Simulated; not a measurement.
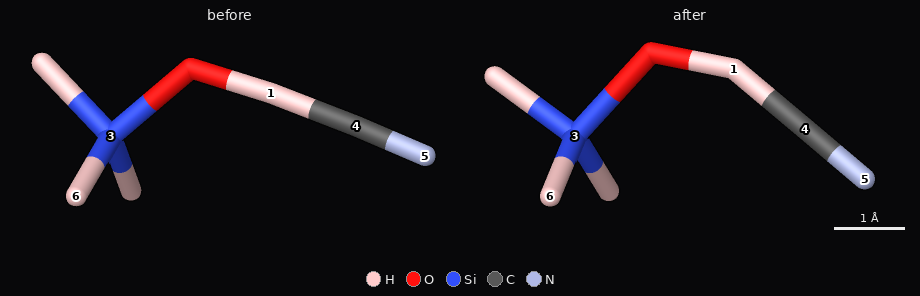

The structure of CH$_{4}$NOSi (multiplicity 2) before (left) and after (right) a constrained relaxation, at one scale.

Style: stick. Shown at a tilt.

The reaction that was planned forms H1–C4 and breaks H1–O2 (atoms numbered from 1 in input order).

These are results of an electronic-structure code, UKS PBE0-D4/def2-SVP, not measurements. Set-up: held fixed: the distance between atoms 1 (H) and 4 (C), the distance between atoms 1 (H) and 2 (O), counting from 1; force threshold 0.04 eV/Å; at most 150 steps.

**Summarise the run.**

After 9 geometry steps the energy has fallen by 0.282 eV. The largest force component goes from 2.6 to 0.018 eV/Å. The forces were under the threshold at step 6, but the run went on from there. The largest move after the best rigid fit is that of the N atom, 0.47 Å. By element the largest moves are N 0.47 Å, H 0.36 Å, O 0.23 Å, C 0.18 Å, Si 0.06 Å. Near-neighbour distances that change, for instance: O–Si 1.576 → 1.691 Å, H–Si 1.465 → 1.489 Å, C–N 1.139 → 1.161 Å, H–Si 1.485 → 1.497 Å. Among the angles between lasting bonds that change: O–H–C 176.4° → 152.1°, O–Si–H 96.3° → 99.6°, O–Si–H 114.8° → 111.9°. The run took 33 s on 4 threads of Intel Xeon @ 2.50GHz, on a shared host.
